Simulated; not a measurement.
## Electronic structure of GeH$_{2}$N$_{2}$ in real space

The calculation's input:

```
crystal:
  periodic: [false, false, false]
  atoms:
    - {symbol: Ge, position_ang: [-0.725027, 0.008564, -1.139892]}
    - {symbol: "N", position_ang: [-3.121585, 1.662723, -0.417428]}
    - {symbol: "N", position_ang: [-2.068616, 0.881040, -0.699443]}
    - {symbol: H, position_ang: [-4.001819, 1.208480, -0.634811]}
    - {symbol: H, position_ang: [-3.117165, 1.973447, 0.547889]}
basis:
  gaussian: {orbitals: def2-TZVPD}
hamiltonian: {xc: pbe0}
output: {forces: true, orbitals: {seedname: orbitals}}
```

Launched as:

```sh
dft run input.yaml --threads 2 --pin off --max-ram 4350MiB --events-out events.jsonl --progress --plain --runs-dir runs
```

Geometry: PBE0-D4/def2-TZVP.

Computed with isolated molecule in a Gaussian basis; Kohn-Sham density functional theory, functional PBE0.

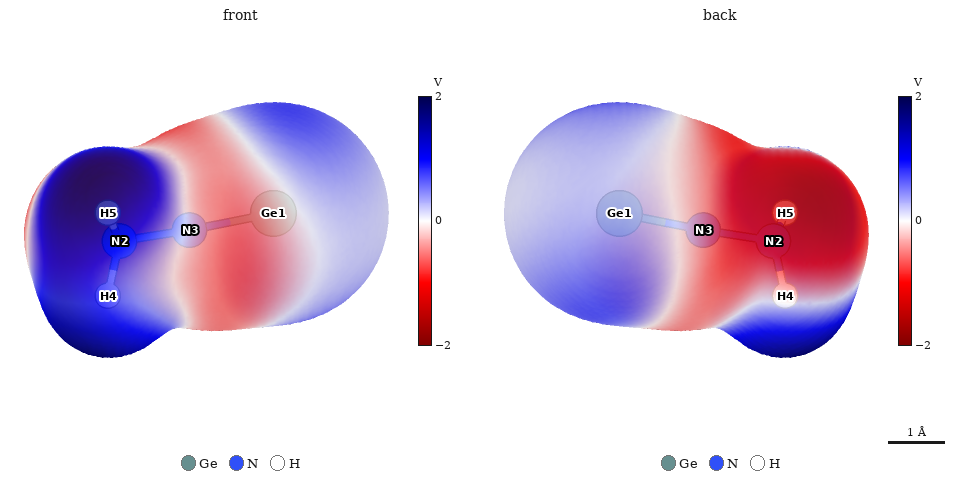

Figure 1. The electrostatic potential painted on the density surface at 0.002 e/bohr³, seen from the front and from behind; the colour scale runs from red (negative) to blue (positive).

Q: Describe the electrostatic potential map.

A: The most negative region (about −1.4 V) lies over N2, the most positive (about +1.8 V) over H4 and H5. N2 is a likely acceptor of a hydrogen bond.

Q: How polar is the molecule by this calculation?

A: Its dipole moment is 1.24 D.

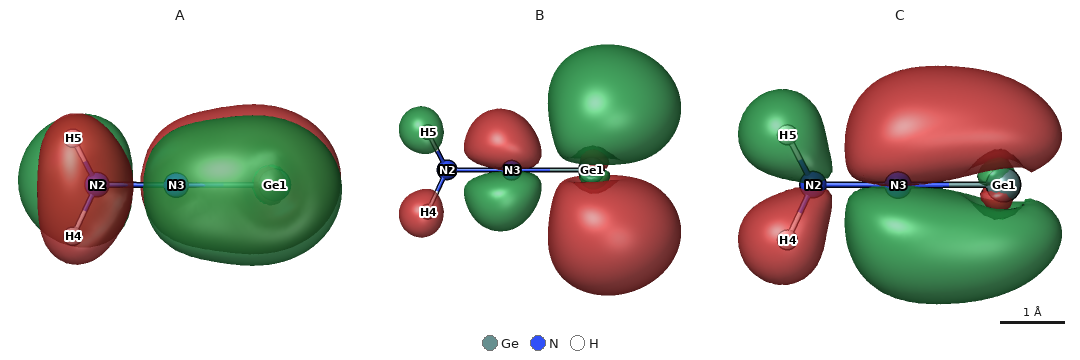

Figure 2. Three frontier orbitals at ±0.08 Å⁻³ᐟ² (green and red are the two phases), in no order.

Q: Order the three orbitals by energy and name them.

A: C is the HOMO−1 (−7.39 eV). By Hirshfeld shares it lies mainly on N3 (about 55 %), Ge1 (about 30 %) and N2 (about 10 %). A is the HOMO (−5.71 eV). Its weight (Hirshfeld) is mainly on Ge1 (about 35 %), N2 (about 30 %) and N3 (about 30 %). B is the LUMO (−1.17 eV). Its weight (Hirshfeld) is mainly on Ge1 (about 80 %) and N3 (about 15 %).

Q: What is the HOMO–LUMO gap?

A: 4.54 eV between the orbital energies.

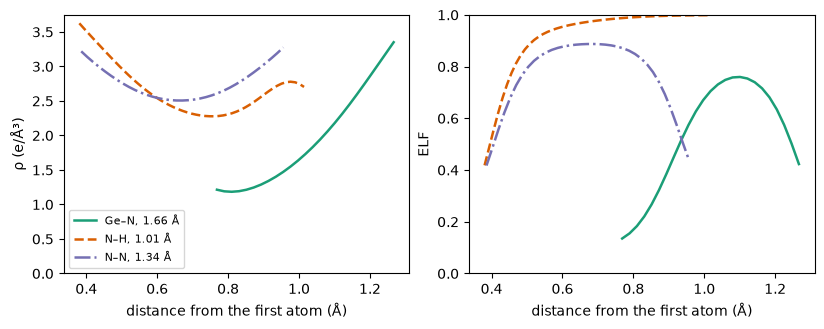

Figure 3. Total electron density and ELF along straight lines between neighbouring atoms. The curves leave out the atomic cores.

Q: Compare the contacts.

A: Ge–N (1.66 Å): ρ is about 1.2 e/Å³ halfway; the ELF peaks at about 0.75 in the valence shell of N, 0.6 Å from its nucleus, and is about 0.20 at the midpoint.
N–H (1.01 Å): ρ at the midpoint is about 2.9 e/Å³; the ELF climbs to about 1 towards the hydrogen, as it does in any bond to H: a covalent bond by its length.
N–N (1.34 Å): ρ is about 2.5 e/Å³ halfway; the ELF peaks at about 0.90 between the atoms; localised, covalent bonding.

Cost: the run behind this (5 atoms in its input) needed 2.4 s of wall time on 2 threads of Intel Xeon Platinum 8259CL (Skylake/Cascade Lake). The host was shared with other jobs. The program was a development build.
